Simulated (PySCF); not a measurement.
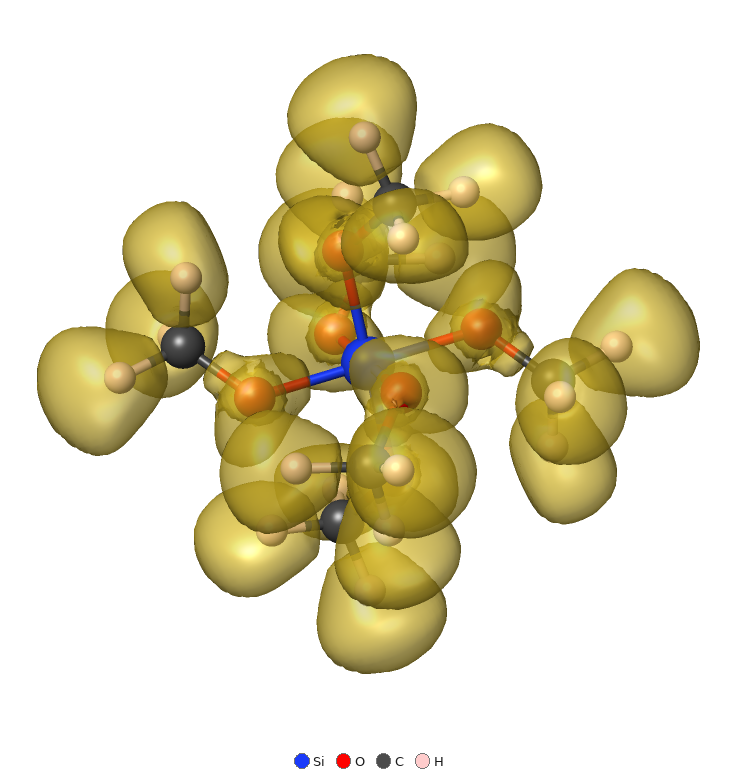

Figure. C6H18O6Si (charge −2). Isosurface of the ELF at 0.75 (yellow), seen at a tilt. Only the valence region is drawn (cores and ρ < 0.01 e/Å³ removed).

Geometry: PBE0-D3(BJ)/def2-SVP.

Method: PBE0/pcSseg-1, SCF density, gas phase, non-relativistic (PySCF).

The calculation's input:

```
{"job": {"kind": "nmr", "xc": "PBE0", "basis": "pcSseg-1"}, "charge": -2, "multiplicity": 1}
Si    -0.003641    -0.005162    -0.001812
O      0.213866     0.152623     1.782508
C      0.974434     1.122122     2.351392
H      2.041661     1.094196     2.026909
H      0.977237     1.021102     3.469338
H      0.623080     2.156823     2.125132
O     -0.220350    -0.165355    -1.786544
C     -0.995862    -1.123575    -2.354575
H     -0.694947    -2.160958    -2.076734
H     -0.947358    -1.062843    -3.474434
H     -2.074929    -1.044018    -2.079042
O      1.787368     0.099922    -0.201744
C      2.378218     0.808259    -1.197643
H      2.024744     0.520131    -2.214866
H      3.490519     0.657432    -1.187594
H      2.207920     1.909879    -1.124272
O     -1.793564    -0.112600     0.195291
C     -2.386773    -0.796212     1.206736
H     -2.146871    -1.886487     1.204951
H     -3.504225    -0.714699     1.140272
H     -2.098681    -0.431388     2.220700
O     -0.098822     1.788025    -0.179262
C     -1.081463     2.411109    -0.877709
H     -1.104543     2.130276    -1.958055
H     -0.951253     3.525362    -0.840197
H     -2.106768     2.196077    -0.494252
O      0.093242    -1.798952     0.176650
C      1.078815    -2.420997     0.871627
H      2.102931    -2.195270     0.491382
H      0.956355    -3.535959     0.824647
H      1.098239    -2.149563     1.954680
```

Command:

```sh
OMP_NUM_THREADS=1 python probes_run.py task.json out
```

Q: Where are the electrons localised?

A: At this value the surface marks out 18 regions around hydrogen nuclei and six regions on O in which the atom's valence shell and bonds are merged.

Values along some short contacts:
C–O (1.36 Å): the ELF peaks at about 0.90 between the atoms (a shared but strongly polarised pair). Si–O (1.80 Å): the ELF peaks at about 0.90 between the atoms, as expected for a polar covalent bond.

The PBE0/pcSseg-1 NMR shielding run behind this (31 atoms in its input) needed 2.2 min of wall time on one thread of Arm Neoverse V2, with a peak memory of 1.8 GiB. The host was shared with other jobs.
